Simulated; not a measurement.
**Frequency calculation, with input and output: CH$_{2}$NOSi**

CH$_{2}$NOSi, multiplicity 2, SMILES O=C=N[SiH2], computed with B3LYP/6-31G*, UKS.

The geometry was optimised with B3LYP/6-31G*. Figures and captions count atoms from 1; the log counts them from 0 in places.

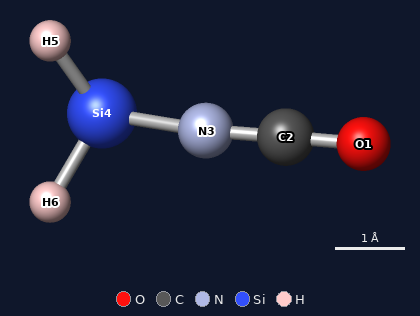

Figure 1. The input geometry (ball-and-stick view, seen at an oblique angle; atoms are numbered from 1 in the order of the input). Bond lengths as drawn: C–N 1.20 Å, C–O 1.18 Å, H–Si 1.49 Å and N–Si 1.72 Å.

Input
```yaml
crystal:
  periodic: [false, false, false]
  atoms:
    - {symbol: O, position_ang: [1.120198, -2.018992, 1.641808]}
    - {symbol: C, position_ang: [0.648711, -1.190964, 0.948825]}
    - {symbol: "N", position_ang: [0.184361, -0.325809, 0.254388]}
    - {symbol: Si, position_ang: [-0.697490, 0.601260, -0.892765]}
    - {symbol: H, position_ang: [0.267646, 1.233670, -1.834640]}
    - {symbol: H, position_ang: [-1.481426, 1.636936, -0.163816]}
basis:
  gaussian: {orbitals: "6-31G*"}
magnetization: {spin_polarized: true, initial_magnetization: 1}
hamiltonian: {xc: {name: B3LYP}}
phonons: {temperatures: {t_min: 298.15, t_max: 298.15, t_step: 1}}
```

Launched with:
```bash
dft run job.yaml --threads 1 --pin off --max-ram 3480MiB --events-out events.jsonl --progress --plain --runs-dir runs
```

Output
```
Functional definition: B3LYP
  name "B3LYP"
  parameter a0 = 0.2
  parameter ax = 0.72
  parameter ac = 0.81
  exchange = (1 - a0 - ax)*slater_x + ax*b88_x + a0*exact_x
  correlation = (1 - ac)*vwn_rpa_c + ac*lyp_c
694 factors; integrals over basis functions are off by at most 4.3e-4 eV
mean field evaluation 1: about -12478.2862 eV, gradient 3.8e1 eV
mean field evaluation 2: about -12469.7593 eV, gradient 5.8e1 eV
mean field evaluation 4: about -12483.4353 eV, gradient 2.1e0 eV
mean field evaluation 8: about -12483.4753 eV, gradient 7.8e-2 eV
mean field evaluation 16: about -12483.4754 eV, gradient 5.5e-5 eV
mean field -12483.47540614 eV, -458.7592595719 hartree, gradient 5.5e-5 eV, S^2 0.751588; 0 other end points of the search recorded, 0 dependent functions left out
the calculation of the forces begins
reference -12483.47560677 eV, -458.7592669451 hartree; 19, 18 occupied and 49, 50 virtual orbitals, 694 factors
these checks for a lower state are left out or cut short: stability, starts, cluster_reference, orbital_swaps, neighbouring_geometries, increment
694 factors; integrals over basis functions are off by at most 4.3e-4 eV
mean field -12483.47534884 eV, -458.7592574664 hartree, gradient 1.7e-6 eV, S^2 0.751590; 0 other end points of the search recorded, 0 dependent functions left out
[... from here on the field's lines of each further geometry are left out, up to the last ...]
the calculation of the forces begins
reference -12483.47558741 eV, -458.7592662338 hartree; 19, 18 occupied and 49, 50 virtual orbitals, 694 factors
these checks for a lower state are left out or cut short: stability, starts, cluster_reference, orbital_swaps, neighbouring_geometries, increment
694 factors; integrals over basis functions are off by at most 4.3e-4 eV
mean field -12483.47538930 eV, -458.7592589532 hartree, gradient 2.5e-6 eV, S^2 0.751588; 0 other end points of the search recorded, 0 dependent functions left out
the calculation of the forces begins
reference -12483.47558993 eV, -458.7592663263 hartree; 19, 18 occupied and 49, 50 virtual orbitals, 694 factors
Total energy: -12483.47560677 eV, -458.7592669451 hartree
Atom 0 at     1.120198    -2.018992     1.641808 Å, force    -0.000036    -0.000303     0.000248 eV/Å
Atom 1 at     0.648711    -1.190964     0.948825 Å, force     0.000139     0.000362    -0.000279 eV/Å
Atom 2 at     0.184361    -0.325809     0.254388 Å, force    -0.000108     0.000196    -0.000480 eV/Å
Atom 3 at    -0.697490     0.601260    -0.892765 Å, force    -0.000132    -0.000393     0.000558 eV/Å
Atom 4 at     0.267646     1.233670    -1.834640 Å, force    -0.000209     0.000098     0.000458 eV/Å
Atom 5 at    -1.481426     1.636936    -0.163816 Å, force     0.000347     0.000040    -0.000505 eV/Å
Dipole moment:    -0.196550     0.243103    -0.264461 e Å
Vibrations: 73.12 110.85 584.10 595.93 609.03 710.37 745.54 934.35 1495.36 2204.06 2240.69 2413.63 cm⁻¹, zero-point energy 0.788356 eV
```

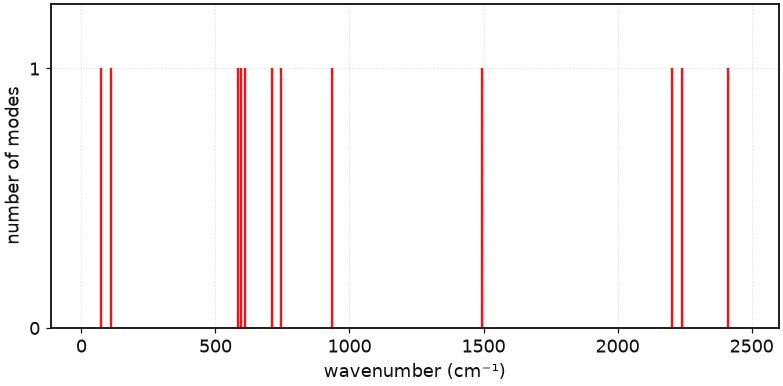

Figure 2. Harmonic vibrational wavenumbers from the force constants; neighbouring modes closer than 11 cm⁻¹ are counted in one stick. 12 modes from 73 to 2414 cm⁻¹, none imaginary.

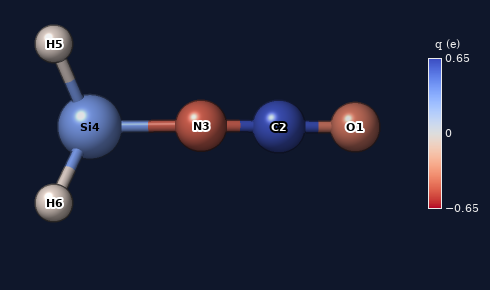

Figure 3. Mulliken charges, as the colour of each atom (ball-and-stick view, seen on its broad side; atoms are numbered from 1 in the order of the input). By element: O −0.39, C +0.62, N −0.47, Si +0.35 and H −0.05 e.

Key numbers

```csv
quantity,value
outcome,converged
total energy,−458.759267 hartree
basis functions,68
largest force,0.001 eV/Å
⟨S²⟩,0.752
zero-point energy,0.028972 hartree
dipole moment,1.97 D
"wavenumbers, lowest and highest",73 and 2414 cm⁻¹
hardware,"1 thread of Arm Neoverse V1, 24 GiB of memory available, shared host"
wall time,74 s
peak memory,0.14 GiB
```
